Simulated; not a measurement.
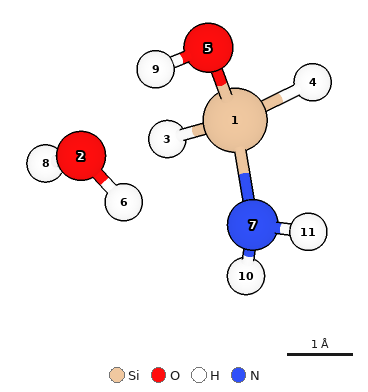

SiNH7O2, before the relaxation. Style: ball-and-stick. Shown from a free direction.

The run was meant to prepare an end point of a later path (reaction) calculation, from a guessed geometry; whether the relaxed structure still is that end point isn't judged here.

Level of theory: RKS PBE-D4/6-31G*.

The input:
```yaml
crystal:
  periodic: [false, false, false]
  atoms:
    - { symbol: Si, position_ang: [-0.949168, -0.557029, -0.028464] }
    - { symbol: O, position_ang: [1.950592, 0.108148, 0.769731] }
    - { symbol: H, position_ang: [-0.225719, -1.583917, -0.866166] }
    - { symbol: H, position_ang: [-2.415437, -0.875824, -0.025646] }
    - { symbol: O, position_ang: [-0.539606, -0.52499, 1.575079] }
    - { symbol: H, position_ang: [1.535296, 0.745065, 0.152779] }
    - { symbol: "N", position_ang: [-0.524607, 0.97447, -0.870489] }
    - { symbol: H, position_ang: [2.244148, -0.631984, 0.202864] }
    - { symbol: H, position_ang: [0.439621, -0.346998, 1.624013] }
    - { symbol: H, position_ang: [-0.399299, 0.909588, -1.883768] }
    - { symbol: H, position_ang: [-1.11572, 1.78347, -0.649735] }
basis:
  gaussian: { orbitals: "6-31G*" }
hamiltonian:
  xc: pbe
  dispersion: d4
relax:
  f_tol: 0.03
  max_steps: 50
```

Launched with:
```bash
dft run input.yaml --threads 2 --pin off --max-ram 3072MiB --backend cpu --events-out ev --progress --plain --runs-dir out
```

Where does the relaxation end?

Answer. The energy falls by 11.3 kJ/mol in 9 accepted moves (11 points after the start). Largest force component: 0.52 eV/Å at the start, 0.007 eV/Å at the end. The line search rejected the trial steps at points 5, 8 of the run, counted from 0. The largest move after the best rigid fit is that of H8, 0.47 Å. Largest moves by element: H 0.47 Å, O 0.29 Å, N 0.22 Å, Si 0.14 Å. Some distances before and after: O2–H6 0.979 → 1.004 Å, Si1–N7 1.799 → 1.782 Å, O5–H9 0.996 → 1.004 Å. Bond angles that change, for instance: O5–Si1–N7 112.2° → 108.5°, Si1–O5–H9 107.1° → 109.5°, H4–Si1–O5 104.1° → 106.4°. The run took 15 s on 2 threads of Intel(R) Xeon(R) Platinum 8488C (Sapphire Rapids), with other jobs on the host, peak memory 0.12 GiB.

History of the run:

```csv
step,"E − E(0), kJ/mol","largest force component, eV/Å",note
0,0.00,0.5221,
1,-5.43,0.5628,
2,-6.89,0.4247,
3,-10.07,0.2972,
4,-10.67,0.1333,
5,-9.41,0.3822,rejected
6,-10.94,0.0451,
7,-11.23,0.0729,
8,-8.39,0.7860,rejected
9,-11.27,0.0486,
10,-11.31,0.0754,
11,-11.35,0.0070,
```

Final geometry:

```xyz
11

Si   -1.0573   -0.6357   -0.0546
O     1.9068    0.3940    0.8070
H    -0.6158   -1.7205   -1.0032
H    -2.5520   -0.6426    0.0588
O    -0.4724   -0.7352    1.4899
H     1.2950    0.7295    0.0857
N    -0.3733    0.8171   -0.8268
H     2.4817   -0.2493    0.3470
H     0.4890   -0.4477    1.5024
H    -0.3099    0.7778   -1.8482
H    -0.7917    1.7127   -0.5577
```

After the run, drawn alike:

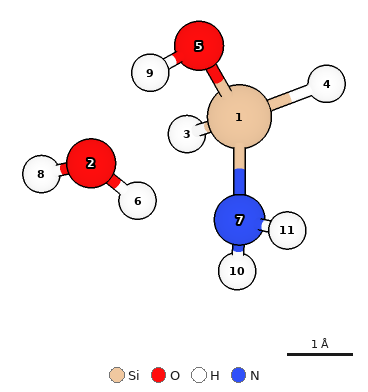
